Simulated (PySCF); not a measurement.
# CH₆Cl₂GeSi: core binding energies at several levels of theory, part 4 of 4

PySCF 2.14.0. Atoms count from 0.

### Step 9. X-ray photoelectron lines: SCAN, X2C

Job settings and geometry (Å):

```
{"job": {"kind": "xps", "basis": "def2-TZVP"}, "charge": 0, "multiplicity": 1}
Cl    -1.139575    -2.130722     0.658611
C     -1.607503    -0.619866    -0.187024
Si    -0.390930     0.707291     0.384512
Cl    -0.805067     2.443159    -0.688964
Ge     1.836714     0.041618    -0.107928
H     -2.649008    -0.383637     0.073987
H     -1.547140    -0.795574    -1.270419
H     -0.625058     0.990169     1.828575
H      2.329417    -1.054274     0.849264
H      2.765583     1.263730    -0.003160
H      1.869871    -0.486702    -1.553698
```

Level: delta-SCF UKS SCAN, def2-TZVP on the ionised atom, pcseg-1 elsewhere, spin-free X2C.

The program printed:

```text
ground state, core basis on atom 0 (Cl), 144 functions
  cycle   1  E = -3348.71555975  |g| = 3.14e-01
  cycle   2  E = -3348.70648797  |g| = 3.58e-01
  cycle   3  E = -3348.74440799  |g| = 4.71e-02
  cycle   4  E = -3348.74507828  |g| = 2.03e-02
  cycle   5  E = -3348.74518375  |g| = 3.38e-03
  cycle   6  E = -3348.74518676  |g| = 1.43e-03
  cycle   7  E = -3348.74518744  |g| = 3.72e-04
  E(ground) = -3348.90504810 Eh
hole in Cl 1s of atom 0
  cycle   1  E = -3243.52302274  |g| = 3.72e+00
  cycle   2  E = -3242.54168820  |g| = 2.07e+00
  cycle   3  E = -3240.79754705  |g| = 2.12e+00
  cycle   4  E = -3244.52463933  |g| = 3.79e-01
  cycle   5  E = -3244.55563804  |g| = 3.30e-01
  cycle   6  E = -3244.62026661  |g| = 4.99e-02
  cycle   7  E = -3244.62177493  |g| = 2.19e-02
  cycle   8  E = -3244.62201725  |g| = 8.10e-03
  cycle   9  E = -3244.62206293  |g| = 1.86e-03
  cycle  10  E = -3244.62206388  |g| = 4.83e-04
  E(ion) = -3244.79199506 Eh   <S^2> = 0.7523   hole on atom = 1.000   binding energy = 2833.060 eV
hole in Cl 2p of atom 0
  cycle   1  E = -3340.65824727  |g| = 1.62e+00
  cycle   2  E = -3339.26492535  |g| = 1.63e+00
  cycle   3  E = -3340.58347460  |g| = 8.52e-01
  cycle   4  E = -3341.08752060  |g| = 1.95e-01
  cycle   5  E = -3341.10237433  |g| = 1.53e-01
  cycle   6  E = -3341.11447625  |g| = 2.58e-02
  cycle   7  E = -3341.11488564  |g| = 9.63e-03
  cycle   8  E = -3341.11495314  |g| = 2.13e-03
  cycle   9  E = -3341.11496027  |g| = 8.45e-04
  cycle  10  E = -3341.11496117  |g| = 4.03e-04
  E(ion) = -3341.28220349 Eh   <S^2> = 0.7514   hole on atom = 1.001   binding energy = 207.428 eV
  2p3/2 = 206.828 eV   2p1/2 = 208.451 eV
ground state, core basis on atom 1 (C), 142 functions
  cycle   1  E = -3348.73799802  |g| = 2.25e-02
  cycle   2  E = -3348.73797354  |g| = 2.34e-02
  cycle   3  E = -3348.73814360  |g| = 3.21e-03
  cycle   4  E = -3348.73814745  |g| = 2.00e-03
  cycle   5  E = -3348.73814705  |g| = 4.78e-04
  E(ground) = -3348.91155488 Eh
hole in C 1s of atom 1
  cycle   1  E = -3337.42634189  |g| = 1.47e+00
  cycle   2  E = -3334.80016523  |g| = 2.24e+00
  cycle   3  E = -3337.65722027  |g| = 6.92e-01
  cycle   4  E = -3337.94648239  |g| = 2.91e-01
  cycle   5  E = -3337.98112154  |g| = 1.45e-01
  cycle   6  E = -3337.99313713  |g| = 2.47e-02
  cycle   7  E = -3337.99354408  |g| = 5.50e-03
  cycle   8  E = -3337.99356826  |g| = 3.49e-03
  cycle   9  E = -3337.99358007  |g| = 1.72e-03
  cycle  10  E = -3337.99358556  |g| = 6.66e-04
  cycle  11  E = -3337.99358489  |g| = 3.22e-04
  E(ion) = -3338.16220346 Eh   <S^2> = 0.7760   hole on atom = 1.000   binding energy = 292.505 eV
ground state, core basis on atom 2 (Si), 144 functions
  cycle   1  E = -3348.76650404  |g| = 5.03e-02
  cycle   2  E = -3348.76589046  |g| = 6.31e-02
  cycle   3  E = -3348.76695207  |g| = 1.19e-02
  cycle   4  E = -3348.76699761  |g| = 2.98e-03
  cycle   5  E = -3348.76699864  |g| = 7.19e-04
  cycle   6  E = -3348.76699907  |g| = 2.17e-04
  E(ground) = -3348.89924962 Eh
hole in Si 1s of atom 2
  cycle   1  E = -3279.77179973  |g| = 2.95e+00
  cycle   2  E = -3279.25089331  |g| = 2.02e+00
  cycle   3  E = -3280.00595381  |g| = 9.75e-01
  cycle   4  E = -3280.68662123  |g| = 2.55e-01
  cycle   5  E = -3280.71535556  |g| = 1.38e-01
  cycle   6  E = -3280.72716094  |g| = 2.69e-02
  cycle   7  E = -3280.72751594  |g| = 9.89e-03
  cycle   8  E = -3280.72757567  |g| = 3.73e-03
  cycle   9  E = -3280.72758575  |g| = 1.17e-03
  cycle  10  E = -3280.72758543  |g| = 4.47e-04
  E(ion) = -3280.86505915 Eh   <S^2> = 0.7523   hole on atom = 1.000   binding energy = 1851.305 eV
hole in Si 2p of atom 2
  cycle   1  E = -3344.44757086  |g| = 1.19e+00
  cycle   2  E = -3343.86995636  |g| = 1.36e+00
  cycle   3  E = -3344.64995243  |g| = 4.38e-01
  cycle   4  E = -3344.77448095  |g| = 1.21e-01
  cycle   5  E = -3344.78071118  |g| = 6.74e-02
  cycle   6  E = -3344.78353707  |g| = 1.10e-02
  cycle   7  E = -3344.78360843  |g| = 3.53e-03
  cycle   8  E = -3344.78361343  |g| = 1.48e-03
  cycle   9  E = -3344.78361338  |g| = 4.06e-04
  E(ion) = -3344.92555432 Eh   <S^2> = 0.7515   hole on atom = 1.003   binding energy = 108.130 eV
  2p3/2 = 107.863 eV   2p1/2 = 108.478 eV
ground state, core basis on atom 3 (Cl), 144 functions
  cycle   1  E = -3348.74577544  |g| = 4.41e-02
  cycle   2  E = -3348.74555153  |g| = 4.31e-02
  cycle   3  E = -3348.74607964  |g| = 1.10e-02
  cycle   4  E = -3348.74611165  |g| = 3.02e-03
  cycle   5  E = -3348.74611348  |g| = 4.52e-04
  E(ground) = -3348.90280889 Eh
hole in Cl 1s of atom 3
  cycle   1  E = -3243.53093381  |g| = 3.72e+00
  cycle   2  E = -3243.25900895  |g| = 1.97e+00
  cycle   3  E = -3243.93581242  |g| = 9.92e-01
  cycle   4  E = -3244.62570370  |g| = 1.33e-01
  cycle   5  E = -3244.63379038  |g| = 7.49e-02
  cycle   6  E = -3244.63697081  |g| = 2.91e-02
  cycle   7  E = -3244.63738657  |g| = 9.69e-03
  cycle   8  E = -3244.63744394  |g| = 1.45e-03
  cycle   9  E = -3244.63744505  |g| = 4.06e-04
  E(ion) = -3244.80424749 Eh   <S^2> = 0.7518   hole on atom = 1.000   binding energy = 2832.666 eV
hole in Cl 2p of atom 3
  cycle   1  E = -3340.66650320  |g| = 1.62e+00
  cycle   2  E = -3340.12045308  |g| = 1.46e+00
  cycle   3  E = -3340.94245625  |g| = 4.81e-01
  cycle   4  E = -3341.11361246  |g| = 1.54e-01
  cycle   5  E = -3341.12574927  |g| = 8.10e-02
  cycle   6  E = -3341.12906983  |g| = 2.34e-02
  cycle   7  E = -3341.12936594  |g| = 5.53e-03
  cycle   8  E = -3341.12937646  |g| = 2.29e-03
  cycle   9  E = -3341.12938235  |g| = 3.57e-04
  E(ion) = -3341.29372143 Eh   <S^2> = 0.7513   hole on atom = 1.001   binding energy = 207.054 eV
  2p3/2 = 206.478 eV   2p1/2 = 208.099 eV
```

Wall time 42 s (1 thread of Arm Neoverse V1, shared host); peak memory 0.45 GiB.

Binding energies by hole, beside the orbital energy of the ground state; the difference holds orbital relaxation and, for a density functional, its self-interaction error:

| hole | stands for | environment | ΔSCF (eV; 2p as the shell's mean) | −ε (eV) | ⟨S²⟩ |
| --- | --- | --- | --- | --- | --- |
| Cl1s on Cl0 | Cl0 | chlorine bonded to C | 2833.06 | 2764.7 | 0.752 |
| Cl2p on Cl0 | Cl0 | chlorine bonded to C | 207.37 | 194.0 | 0.751 |
| C1s on C1 | C1 | sp3 CH2 bonded to Cl and Si | 292.50 | 275.4 | 0.776 |
| Si1s on Si2 | Si2 | silicon bonded to C, Cl, Ge, H | 1851.30 | 1795.7 | 0.752 |
| Si2p on Si2 | Si2 | silicon bonded to C, Cl, Ge, H | 108.07 | 97.5 | 0.752 |
| Cl1s on Cl3 | Cl3 | chlorine bonded to Si | 2832.67 | 2764.5 | 0.752 |
| Cl2p on Cl3 | Cl3 | chlorine bonded to Si | 207.02 | 193.8 | 0.751 |

With the spin-orbit splitting: Cl0 2p3/2 206.83, 2p1/2 208.45 eV; Si2 2p3/2 107.86, 2p1/2 108.48 eV; Cl3 2p3/2 206.48, 2p1/2 208.10 eV. The table gives each 2p level as the mean over the whole 2p shell (two parts 2p3/2, one part 2p1/2), which differs a little from the single hole in the log.

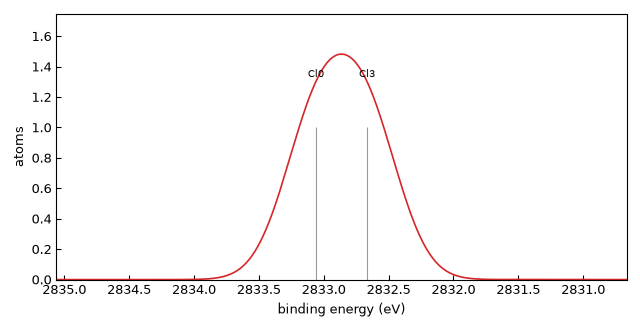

The Cl1s photoelectron lines, weighted by the number of atoms. Lines are broadened to a width of 0.60 eV (Gaussian).

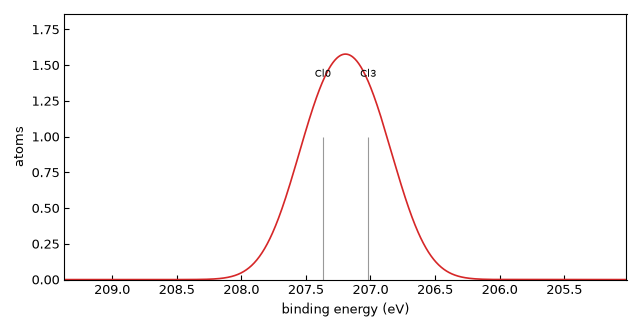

The Cl2p photoelectron lines, weighted by the number of atoms. Lines are broadened to a width of 0.60 eV (Gaussian).

### Step 10. Core holes by ΔSCF: SCAN, non-relativistic

Settings changed since step 9:

```diff
@@ -1,2 +1,2 @@
-{"job": {"kind": "xps", "basis": "def2-TZVP"}, "charge": 0, "multiplicity": 1}
+{"job": {"kind": "xps", "x2c": false}, "charge": 0, "multiplicity": 1}
 Cl    -1.139575    -2.130722     0.658611
```

Method: delta-SCF UKS SCAN, pcX-2 on the ionised atom, pcseg-1 elsewhere, non-relativistic.

The program printed:

```text
ground state, core basis on atom 0 (Cl), 167 functions
  cycle   1  E = -3328.42032326  |g| = 5.61e-01
  cycle   2  E = -3328.41149359  |g| = 3.55e-01
  cycle   3  E = -3328.44064010  |g| = 1.76e-01
  cycle   4  E = -3328.45045560  |g| = 3.48e-02
  cycle   5  E = -3328.45075427  |g| = 9.72e-03
  cycle   6  E = -3328.45077047  |g| = 3.75e-03
  cycle   7  E = -3328.45077122  |g| = 7.43e-04
  cycle   8  E = -3328.45077378  |g| = 3.38e-04
  E(ground) = -3328.60828937 Eh
hole in Cl 1s of atom 0
  cycle   1  E = -3223.61969171  |g| = 5.42e+00
  cycle   2  E = -3222.73977050  |g| = 2.45e+00
  cycle   3  E = -3216.96944560  |g| = 2.89e+00
  cycle   4  E = -3224.70534577  |g| = 4.82e-01
  cycle   5  E = -3224.69937519  |g| = 5.14e-01
  cycle   6  E = -3224.84971461  |g| = 5.18e-02
  cycle   7  E = -3224.85131366  |g| = 2.32e-02
  cycle   8  E = -3224.85161312  |g| = 9.81e-03
  cycle   9  E = -3224.85166857  |g| = 3.23e-03
  cycle  10  E = -3224.85167410  |g| = 7.87e-04
  cycle  11  E = -3224.85167444  |g| = 2.18e-04
  E(ion) = -3225.01768392 Eh   <S^2> = 0.7527   hole on atom = 1.000   binding energy = 2818.844 eV
hole in Cl 2p of atom 0
  cycle   1  E = -3320.37614103  |g| = 1.70e+00
  cycle   2  E = -3319.01386941  |g| = 1.71e+00
  cycle   3  E = -3320.30231797  |g| = 8.69e-01
  cycle   4  E = -3320.81617862  |g| = 1.90e-01
  cycle   5  E = -3320.82934421  |g| = 1.50e-01
  cycle   6  E = -3320.84033276  |g| = 2.50e-02
  cycle   7  E = -3320.84069687  |g| = 1.03e-02
  cycle   8  E = -3320.84077852  |g| = 2.39e-03
  cycle   9  E = -3320.84077529  |g| = 8.58e-04
  cycle  10  E = -3320.84077868  |g| = 3.51e-04
  E(ion) = -3321.00619512 Eh   <S^2> = 0.7516   hole on atom = 1.001   binding energy = 206.864 eV
  2p3/2 = 206.256 eV   2p1/2 = 207.883 eV
ground state, core basis on atom 1 (C), 156 functions
  cycle   1  E = -3328.43016061  |g| = 4.19e-02
  cycle   2  E = -3328.43010995  |g| = 2.38e-02
  cycle   3  E = -3328.43020422  |g| = 1.64e-02
  cycle   4  E = -3328.43028137  |g| = 4.84e-03
  cycle   5  E = -3328.43029250  |g| = 4.67e-04
  E(ground) = -3328.60212621 Eh
hole in C 1s of atom 1
  cycle   1  E = -3317.12075001  |g| = 1.51e+00
  cycle   2  E = -3314.44350290  |g| = 2.42e+00
  cycle   3  E = -3317.42644205  |g| = 6.28e-01
  cycle   4  E = -3317.65355658  |g| = 2.95e-01
  cycle   5  E = -3317.69430001  |g| = 1.35e-01
  cycle   6  E = -3317.70385477  |g| = 2.46e-02
  cycle   7  E = -3317.70423053  |g| = 8.56e-03
  cycle   8  E = -3317.70428287  |g| = 4.07e-03
  cycle   9  E = -3317.70429690  |g| = 1.89e-03
  cycle  10  E = -3317.70430201  |g| = 7.10e-04
  cycle  11  E = -3317.70430145  |g| = 3.60e-04
  E(ion) = -3317.87149165 Eh   <S^2> = 0.7782   hole on atom = 1.000   binding energy = 291.995 eV
ground state, core basis on atom 2 (Si), 167 functions
  cycle   1  E = -3328.46700039  |g| = 2.86e-02
  cycle   2  E = -3328.46689204  |g| = 2.76e-02
  cycle   3  E = -3328.46709100  |g| = 9.95e-03
  cycle   4  E = -3328.46711366  |g| = 3.19e-03
  cycle   5  E = -3328.46711808  |g| = 5.43e-04
  cycle   6  E = -3328.46711860  |g| = 8.96e-05
  E(ground) = -3328.59860124 Eh
hole in Si 1s of atom 2
  cycle   1  E = -3259.65748785  |g| = 4.32e+00
  cycle   2  E = -3259.17370984  |g| = 2.40e+00
  cycle   3  E = -3259.79154628  |g| = 1.14e+00
  cycle   4  E = -3260.63075081  |g| = 3.99e-01
  cycle   5  E = -3260.71323853  |g| = 1.61e-01
  cycle   6  E = -3260.72693320  |g| = 5.85e-02
  cycle   7  E = -3260.72873097  |g| = 1.44e-02
  cycle   8  E = -3260.72884347  |g| = 5.88e-03
  cycle   9  E = -3260.72886566  |g| = 2.15e-03
  cycle  10  E = -3260.72886640  |g| = 6.11e-04
  cycle  11  E = -3260.72886839  |g| = 2.48e-04
  E(ion) = -3260.86443818 Eh   <S^2> = 0.7526   hole on atom = 1.000   binding energy = 1843.140 eV
hole in Si 2p of atom 2
  cycle   1  E = -3324.14904294  |g| = 1.24e+00
  cycle   2  E = -3323.59565949  |g| = 1.42e+00
  cycle   3  E = -3324.37368140  |g| = 4.15e-01
  cycle   4  E = -3324.48054271  |g| = 1.29e-01
  cycle   5  E = -3324.48783420  |g| = 6.75e-02
  cycle   6  E = -3324.49061241  |g| = 1.20e-02
  cycle   7  E = -3324.49067288  |g| = 5.46e-03
  cycle   8  E = -3324.49069452  |g| = 1.74e-03
  cycle   9  E = -3324.49069524  |g| = 5.06e-04
  cycle  10  E = -3324.49069459  |g| = 1.39e-04
  E(ion) = -3324.63075893 Eh   <S^2> = 0.7518   hole on atom = 1.002   binding energy = 107.970 eV
  2p3/2 = 107.702 eV   2p1/2 = 108.322 eV
ground state, core basis on atom 3 (Cl), 167 functions
  cycle   1  E = -3328.45157835  |g| = 4.13e-02
  cycle   2  E = -3328.45145302  |g| = 3.71e-02
  cycle   3  E = -3328.45178581  |g| = 1.00e-02
  cycle   4  E = -3328.45181410  |g| = 3.57e-03
  cycle   5  E = -3328.45181423  |g| = 6.61e-04
  cycle   6  E = -3328.45181482  |g| = 2.56e-04
  E(ground) = -3328.60618238 Eh
hole in Cl 1s of atom 3
  cycle   1  E = -3223.62778320  |g| = 5.42e+00
  cycle   2  E = -3223.60657923  |g| = 2.31e+00
  cycle   3  E = -3224.05117233  |g| = 1.14e+00
  cycle   4  E = -3224.82776544  |g| = 2.44e-01
  cycle   5  E = -3224.85990876  |g| = 1.02e-01
  cycle   6  E = -3224.86562454  |g| = 4.48e-02
  cycle   7  E = -3224.86652685  |g| = 2.01e-02
  cycle   8  E = -3224.86675365  |g| = 2.87e-03
  cycle   9  E = -3224.86675559  |g| = 1.13e-03
  cycle  10  E = -3224.86675752  |g| = 2.70e-04
  E(ion) = -3225.02957294 Eh   <S^2> = 0.7521   hole on atom = 1.000   binding energy = 2818.463 eV
hole in Cl 2p of atom 3
  cycle   1  E = -3320.38461460  |g| = 1.70e+00
  cycle   2  E = -3320.02041562  |g| = 1.46e+00
  cycle   3  E = -3320.70829145  |g| = 4.35e-01
  cycle   4  E = -3320.83877954  |g| = 1.59e-01
  cycle   5  E = -3320.85246468  |g| = 7.18e-02
  cycle   6  E = -3320.85487399  |g| = 2.43e-02
  cycle   7  E = -3320.85518624  |g| = 6.22e-03
  cycle   8  E = -3320.85520418  |g| = 2.12e-03
  cycle   9  E = -3320.85520553  |g| = 3.00e-04
  E(ion) = -3321.01766709 Eh   <S^2> = 0.7515   hole on atom = 1.001   binding energy = 206.494 eV
  2p3/2 = 205.913 eV   2p1/2 = 207.539 eV
```

Wall time 46 s (1 thread of Arm Neoverse V1, shared host); peak memory 0.54 GiB.

The holes in one table. −ε is the ground-state orbital energy:

```csv
hole,stands for,environment,ΔSCF (eV; 2p as the shell's mean),−ε (eV),⟨S²⟩
Cl1s on Cl0,Cl0,chlorine bonded to C,2818.84,2754.0,0.753
Cl2p on Cl0,Cl0,chlorine bonded to C,206.80,193.7,0.752
C1s on C1,C1,sp3 CH2 bonded to Cl and Si,292.00,275.4,0.778
Si1s on Si2,Si2,"silicon bonded to C, Cl, Ge, H",1843.14,1790.6,0.753
Si2p on Si2,Si2,"silicon bonded to C, Cl, Ge, H",107.91,97.5,0.752
Cl1s on Cl3,Cl3,chlorine bonded to Si,2818.46,2753.8,0.752
Cl2p on Cl3,Cl3,chlorine bonded to Si,206.46,193.5,0.752
```

With the spin-orbit splitting: Cl0 2p3/2 206.26, 2p1/2 207.88 eV; Si2 2p3/2 107.70, 2p1/2 108.32 eV; Cl3 2p3/2 205.91, 2p1/2 207.54 eV. The table gives each 2p level as the mean over the whole 2p shell (two parts 2p3/2, one part 2p1/2), which differs a little from the single hole in the log.

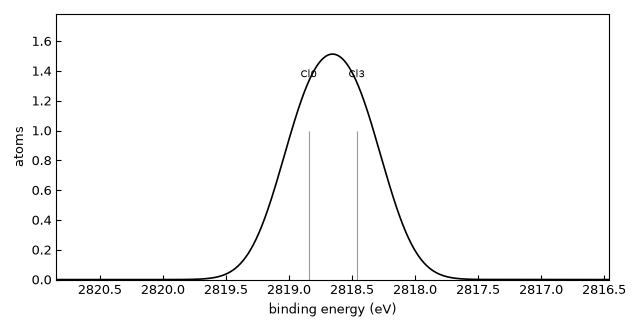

The Cl1s photoelectron lines, weighted by the number of atoms. Lines are broadened to a width of 0.60 eV (Gaussian).

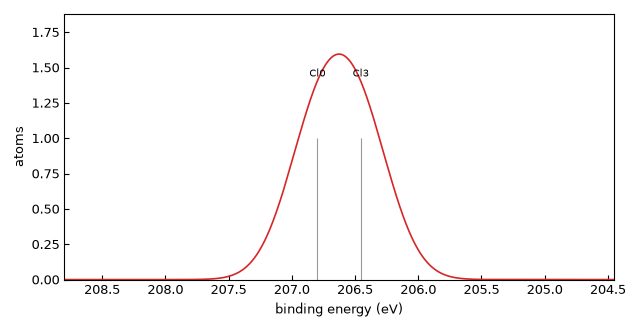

The Cl2p photoelectron lines, weighted by the number of atoms. Lines are broadened to a width of 0.60 eV (Gaussian).

### Step 11. Outcome

What follows sums up all 4 parts.

```
                                           quantity                        value
                                        point group                           C1
               rotational constants (main isotopes)         1.34, 1.13, 0.64 GHz
                  Cl1s binding energies, SCAN/pcX-2  Cl0 2828.89, Cl3 2828.50 eV
                  Cl2p binding energies, SCAN/pcX-2    Cl0 206.81, Cl3 206.46 eV
                   C1s binding energies, SCAN/pcX-2                 C1 292.09 eV
                  Si1s binding energies, SCAN/pcX-2               Si2 1847.49 eV
                  Si2p binding energies, SCAN/pcX-2                Si2 107.86 eV
                 Cl1s binding energies, B3LYP/pcX-2  Cl0 2826.50, Cl3 2826.02 eV
                 Cl2p binding energies, B3LYP/pcX-2    Cl0 206.41, Cl3 206.01 eV
                  C1s binding energies, B3LYP/pcX-2                 C1 292.02 eV
                 Si1s binding energies, B3LYP/pcX-2               Si2 1846.04 eV
                 Si2p binding energies, B3LYP/pcX-2                Si2 107.75 eV
                  Cl1s binding energies, PBE0/pcX-2  Cl0 2825.91, Cl3 2825.42 eV
                  Cl2p binding energies, PBE0/pcX-2    Cl0 206.24, Cl3 205.84 eV
                   C1s binding energies, PBE0/pcX-2                 C1 291.57 eV
                  Si1s binding energies, PBE0/pcX-2               Si2 1845.27 eV
                  Si2p binding energies, PBE0/pcX-2                Si2 107.47 eV
                   Cl1s binding energies, PBE/pcX-2  Cl0 2824.42, Cl3 2823.91 eV
                   Cl2p binding energies, PBE/pcX-2    Cl0 205.78, Cl3 205.35 eV
                    C1s binding energies, PBE/pcX-2                 C1 291.10 eV
                   Si1s binding energies, PBE/pcX-2               Si2 1844.02 eV
                   Si2p binding energies, PBE/pcX-2                Si2 107.05 eV
                    Cl1s binding energies, HF/pcX-2  Cl0 2829.86, Cl3 2829.53 eV
                    Cl2p binding energies, HF/pcX-2    Cl0 206.24, Cl3 205.98 eV
                     C1s binding energies, HF/pcX-2                 C1 291.96 eV
                    Si1s binding energies, HF/pcX-2               Si2 1848.45 eV
                    Si2p binding energies, HF/pcX-2                Si2 107.40 eV
                  Cl1s binding energies, SCAN/pcX-1  Cl0 2828.91, Cl3 2828.52 eV
                  Cl2p binding energies, SCAN/pcX-1    Cl0 206.92, Cl3 206.56 eV
                   C1s binding energies, SCAN/pcX-1                 C1 292.09 eV
                  Si1s binding energies, SCAN/pcX-1               Si2 1847.56 eV
                  Si2p binding energies, SCAN/pcX-1                Si2 108.04 eV
              Cl1s binding energies, SCAN/def2-TZVP  Cl0 2833.06, Cl3 2832.67 eV
              Cl2p binding energies, SCAN/def2-TZVP    Cl0 207.37, Cl3 207.02 eV
               C1s binding energies, SCAN/def2-TZVP                 C1 292.50 eV
              Si1s binding energies, SCAN/def2-TZVP               Si2 1851.30 eV
              Si2p binding energies, SCAN/def2-TZVP                Si2 108.07 eV
Cl1s binding energies, SCAN/pcX-2, non-relativistic  Cl0 2818.84, Cl3 2818.46 eV
Cl2p binding energies, SCAN/pcX-2, non-relativistic    Cl0 206.80, Cl3 206.46 eV
 C1s binding energies, SCAN/pcX-2, non-relativistic                 C1 292.00 eV
Si1s binding energies, SCAN/pcX-2, non-relativistic               Si2 1843.14 eV
Si2p binding energies, SCAN/pcX-2, non-relativistic                Si2 107.91 eV
```

In words: Single values in the summary come from the first sound run of each kind (SCAN/pcX-2), which need not be the best level. The start of the PBE0/def2-SVP relaxation was shaken at random by about 0.01 Å, so part of the energy gained, and of the first lengths quoted, undoes that. At SCAN/pcX-2: The Cl1s levels kept as sound span 0.39 eV, from Cl3 (chlorine bonded to Si) up to Cl0 (chlorine bonded to C). At SCAN/pcX-2: The Cl2p levels kept as sound span 0.35 eV, from Cl3 (chlorine bonded to Si) up to Cl0 (chlorine bonded to C). At PBE/pcX-2: The Cl1s levels kept as sound span 0.51 eV, from Cl3 (chlorine bonded to Si) up to Cl0 (chlorine bonded to C). At PBE/pcX-2: The Cl2p levels kept as sound span 0.42 eV, from Cl3 (chlorine bonded to Si) up to Cl0 (chlorine bonded to C). At HF/pcX-2: Cl0 (chlorine bonded to C) binds its Cl1s electron 0.33 eV more tightly than Cl3 (chlorine bonded to Si). At SCAN/def2-TZVP: Cl0 (chlorine bonded to C) binds its Cl2p electron 0.35 eV more tightly than Cl3 (chlorine bonded to Si).
